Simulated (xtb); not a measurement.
Energy and gradient calculation of CH7NOSi2

CH7NOSi2, multiplicity 3, computed with GFN1-xTB (xtb 6.7.1).

The geometry is that of the parent species in another charge or spin state. The geometry comes from this level: GFN2-xTB.

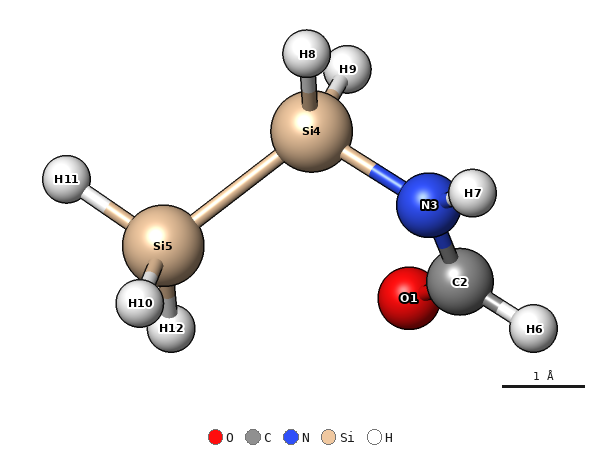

*The structure (ball-and-stick view, seen at a tilt; atoms are numbered from 1 in the order of the input).*

Bond lengths as drawn: C–H 1.10 Å, C–N 1.33 Å, C–O 1.21 Å, H–N 1.01 Å, H–Si 1.46 to 1.47 Å, N–Si 1.78 Å and Si–Si 2.31 Å.

Input file (struc.xyz)
```
12
start
O     -0.797000     1.751550     0.443550
C      0.109540     1.505310     1.207910
N      0.561110     0.261910     1.365250
Si    -0.308060    -0.946690     0.395970
Si    -0.106380    -0.494670    -1.861550
H      0.608480     2.285830     1.807480
H      1.314410     0.085340     2.007720
H      0.394290    -2.150650     0.877190
H     -1.653730    -0.987530     0.973640
H      1.307230    -0.462700    -2.272200
H     -0.718950    -1.596200    -2.616580
H     -0.710930     0.748500    -2.328350
```

Run on 1 thread of Intel Xeon @ 2.90GHz (Ice Lake), 16 GiB of memory available, shared host.

Command:
```bash
xtb struc.xyz --grad -u 2 --gfn 1 --json --parallel 1 > struc.out 2> xtb.err
```

Output
```
* xtb version 6.7.1
   ID    Z sym.   atoms
    1    8 O      1
    2    6 C      2
    3    7 N      3
    4   14 Si     4, 5
    5    1 H      6-12

           -------------------------------------------------
          |                Calculation Setup                |
           -------------------------------------------------

          program call               : xtb struc.xyz --grad -u 2 --gfn 1 --json --parallel 1
          coordinate file            : struc.xyz
          omp threads                :                     1

           -------------------------------------------------
          |                 G F N 1 - x T B                 |
           -------------------------------------------------

      * Hamiltonian:
        H0-scaling (s, p, d)           1.850000    2.250000    2.000000
        zeta-weighting                 0.000000
      * Dispersion:
        s8                             2.400000
        a1                             0.630000
        a2                             5.000000
        s9                             0.000000
      * Repulsion:
        kExp                           1.500000
        rExp                           1.000000
      * Coulomb:
        alpha                          2.000000
        third order                    atomic
        anisotropic                    false
      * Halogen bond correction:
        rad-scale                      1.300000
        damping                        0.440000

          ...................................................
          :                      SETUP                      :
          :.................................................:
          :  # basis functions                  46          :
          :  # atomic orbitals                  44          :
          :  # shells                           26          :
          :  # electrons                        30          :
          :  # halogen bonds                     0          :
          :  max. iterations                   250          :
          :  Hamiltonian                  GFN1-xTB          :
          :  restarted?                      false          :
          :  GBSA solvation                  false          :
          :  PC potential                    false          :
          :  electronic temp.          300.0000000     K    :
          :  accuracy                    1.0000000          :
          :  -> integral cutoff          0.2500000E+02      :
          :  -> integral neglect         0.1000000E-07      :
          :  -> SCF convergence          0.1000000E-05 Eh   :
          :  -> wf. convergence          0.2000000E-04 e    :
          :  Broyden damping             0.4000000          :
          :  net charge                          0          :
          :  unpaired electrons                  2          :
          ...................................................

 iter      E             dE          RMSdq      gap      omega  full diag
   1    -17.2761221 -0.172761E+02  0.647E+00    0.14       0.0  T
   2    -17.2806237 -0.450166E-02  0.563E+00    1.75       1.0  T
   3    -17.4199384 -0.139315E+00  0.314E+00    0.21       1.0  T
   4    -17.3462156  0.737227E-01  0.282E+00    1.22       1.0  T
   5    -17.5157850 -0.169569E+00  0.846E-01    0.24       1.0  T
   6    -17.5246184 -0.883341E-02  0.409E-01    0.27       1.0  T
   7    -17.5249128 -0.294415E-03  0.259E-01    0.26       1.0  T
   8    -17.5263785 -0.146570E-02  0.798E-02    0.27       1.0  T
   9    -17.5264222 -0.436271E-04  0.329E-02    0.27       1.0  T
  10    -17.5264389 -0.167021E-04  0.103E-02    0.28       2.8  T
  11    -17.5264363  0.254306E-05  0.142E-02    0.27       2.0  T
  12    -17.5264410 -0.467969E-05  0.477E-03    0.28       6.1  T
  13    -17.5264415 -0.487411E-06  0.864E-04    0.28      33.4  T
  14    -17.5264415 -0.131790E-07  0.430E-04    0.28      67.1  T
  15    -17.5264415 -0.492764E-08  0.749E-05    0.28     385.3  T
  16    -17.5264415 -0.891447E-10  0.355E-05    0.28     813.6  T

   *** convergence criteria satisfied after 16 iterations ***

         #    Occupation            Energy/Eh            Energy/eV
      -------------------------------------------------------------
         1        2.0000           -0.7773277             -21.1522
       ...           ...                  ...                  ...
        10        2.0000           -0.4686061             -12.7514
        11        2.0000           -0.4662649             -12.6877
        12        2.0000           -0.4627548             -12.5922
        13        2.0000           -0.4486052             -12.2072
        14        2.0000           -0.4342930             -11.8177
        15        1.0000           -0.4074577             -11.0875
        16        0.9952           -0.2419892              -6.5849 (HOMO)
        17        0.0048           -0.2318574              -6.3092 (LUMO)
        18        0.0000           -0.2256731              -6.1409
        19                         -0.1762671              -4.7965
        20                         -0.1682761              -4.5790
        21                         -0.1305182              -3.5516
       ...                                ...                  ...
        44                          1.5902560              43.2731
      -------------------------------------------------------------
                  HL-Gap            0.0101318 Eh            0.2757 eV
             Fermi-level           -0.3288997 Eh           -8.9498 eV

 transition dipole moment (au) for excitation:          15          16
     X       Y       Z
   0.6630   0.6227   0.0164  total (au/Debye):    0.910   2.312
 dE (eV)             :    4.503
 oscillator strength :  0.12910E+00

 SCC (total)                   0 d,  0 h,  0 min,  0.016 sec
 SCC setup                      ...        0 min,  0.000 sec (  0.470%)
 Dispersion                     ...        0 min,  0.000 sec (  0.230%)
 classical contributions        ...        0 min,  0.000 sec (  0.098%)
 integral evaluation            ...        0 min,  0.003 sec ( 17.652%)
 iterations                     ...        0 min,  0.004 sec ( 27.020%)
 molecular gradient             ...        0 min,  0.005 sec ( 33.086%)
 printout                       ...        0 min,  0.004 sec ( 21.389%)

         :::::::::::::::::::::::::::::::::::::::::::::::::::::
         ::                     SUMMARY                     ::
         :::::::::::::::::::::::::::::::::::::::::::::::::::::
         :: total energy             -17.368121085310 Eh    ::
         :: gradient norm              0.095273201643 Eh/a0 ::
         :: HOMO-LUMO gap              0.275699376540 eV    ::
         ::.................................................::
         :: SCC energy               -17.526441513539 Eh    ::
         :: -> electrostatic           0.065405501671 Eh    ::
         :: repulsion energy           0.162919354274 Eh    ::
         :: dispersion energy         -0.004598926046 Eh    ::
         :: halogen bond corr.         0.000000000000 Eh    ::
         :: add. restraining           0.000000000000 Eh    ::
         :: total charge              -0.000000000001 e     ::
         :::::::::::::::::::::::::::::::::::::::::::::::::::::

           -------------------------------------------------
          |                Property Printout                |
           -------------------------------------------------

    * Orbital Energies and Occupations

         #    Occupation            Energy/Eh            Energy/eV
      -------------------------------------------------------------
         1        2.0000           -0.7773277             -21.1522
       ...           ...                  ...                  ...
         4        2.0000           -0.6193672             -16.8538
         5        2.0000           -0.6025023             -16.3949
         6        2.0000           -0.5838334             -15.8869
         7        2.0000           -0.5575906             -15.1728
         8        2.0000           -0.5367221             -14.6050
         9        2.0000           -0.4948745             -13.4662
        10        2.0000           -0.4686061             -12.7514
        11        2.0000           -0.4662649             -12.6877
        12        2.0000           -0.4627548             -12.5922
        13        2.0000           -0.4486052             -12.2072
        14        2.0000           -0.4342930             -11.8177
        15        1.0000           -0.4074577             -11.0875
        16        0.9952           -0.2419892              -6.5849 (HOMO)
        17        0.0048           -0.2318574              -6.3092 (LUMO)
        18        0.0000           -0.2256731              -6.1409
        19                         -0.1762671              -4.7965
        20                         -0.1682761              -4.5790
        21                         -0.1305182              -3.5516
        22                         -0.1152677              -3.1366
        23                         -0.0917305              -2.4961
        24                         -0.0901648              -2.4535
        25                         -0.0642938              -1.7495
        26                         -0.0610574              -1.6615
        27                         -0.0563266              -1.5327
       ...                                ...                  ...
        44                          1.5902560              43.2731
      -------------------------------------------------------------
                  HL-Gap            0.0101318 Eh            0.2757 eV
             Fermi-level           -0.3288997 Eh           -8.9498 eV

  Mulliken/CM5 charges         n(s)   n(p)   n(d)
     1O    -0.52838 -0.57624   1.715  4.813  0.000
     2C     0.42533  0.49270   0.947  2.628  0.000
     3N    -0.36926 -0.69204   1.449  3.920  0.000
     4Si    0.29514  0.14776   1.213  1.717  0.775
     5Si    0.23262 -0.01880   1.286  1.843  0.638
     6H    -0.00258  0.06914   1.003  0.000  0.000
     7H     0.21313  0.41060   0.787  0.000  0.000
     8H    -0.06381  0.02397   1.064  0.000  0.000
     9H    -0.02858  0.06147   1.029  0.000  0.000
    10H    -0.07163  0.01198   1.072  0.000  0.000
    11H    -0.06790  0.01627   1.068  0.000  0.000
    12H    -0.03409  0.05319   1.034  0.000  0.000

Wiberg/Mayer (AO) data.
largest (>0.10) Wiberg bond orders for each atom

 ---------------------------------------------------------------------------
     #   Z sym  total        # sym  WBO       # sym  WBO       # sym  WBO
 ---------------------------------------------------------------------------
     1   8 O    2.038 --     2 C    1.516     4 Si   0.220     5 Si   0.126
                             3 N    0.110
     2   6 C    3.888 --     1 O    1.516     3 N    1.153     6 H    0.936
                             4 Si   0.152     5 Si   0.107
     3   7 N    3.396 --     2 C    1.153     4 Si   1.085     7 H    0.919
                             1 O    0.110
     4  14 Si   4.328 --     3 N    1.085     5 Si   0.959     8 H    0.893
                             9 H    0.876     1 O    0.220     2 C    0.152
     5  14 Si   4.044 --     4 Si   0.959    12 H    0.903    10 H    0.894
                            11 H    0.888     1 O    0.126     2 C    0.107
     6   1 H    1.008 --     2 C    0.936
     7   1 H    0.962 --     3 N    0.919
     8   1 H    0.989 --     4 Si   0.893
     9   1 H    0.992 --     4 Si   0.876
    10   1 H    0.989 --     5 Si   0.894
    11   1 H    0.990 --     5 Si   0.888
    12   1 H    0.996 --     5 Si   0.903
 ---------------------------------------------------------------------------

Topologies differ in total number of bonds
Writing topology from bond orders to xtbtopo.mol

 dipole moment from electron density (au)
     X       Y       Z
   1.2786  -0.8600   0.7516  total (Debye):    4.358

           -------------------------------------------------
          | TOTAL ENERGY              -17.368121085310 Eh   |
          | GRADIENT NORM               0.095273201643 Eh/α |
          | HOMO-LUMO GAP               0.275699376540 eV   |
           -------------------------------------------------

------------------------------------------------------------------------
------------------------------------------------------------------------
 total:
 *  cpu-time:     0 d,  0 h,  0 min,  0.024 sec
 * ratio c/w:     1.000 speedup
 SCF:
 *  cpu-time:     0 d,  0 h,  0 min,  0.017 sec
 * ratio c/w:     1.000 speedup
```

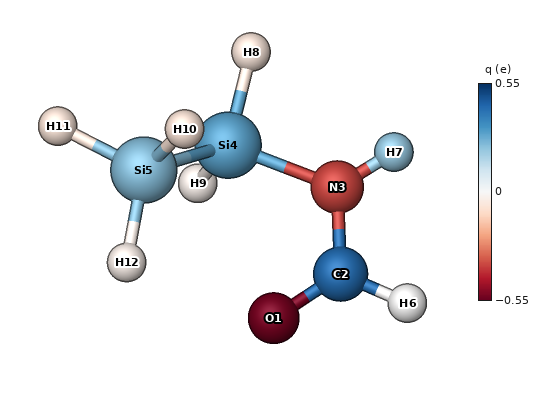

*Mulliken charges, as the colour of each atom (ball-and-stick view, seen at a tilt; atoms are numbered from 1 in the order of the input).*

By element: O −0.53, C +0.43, N −0.37, Si +0.23 to +0.30 and H −0.07 to +0.21 e.

Summary

```tsv
quantity	value
outcome	converged
electrons treated	30
total energy	−17.368121 hartree
dispersion energy	−0.004599 hartree
basis functions	46
largest force	3.073 eV/Å
dipole moment	4.36 D
peak memory	0.072 GiB
```
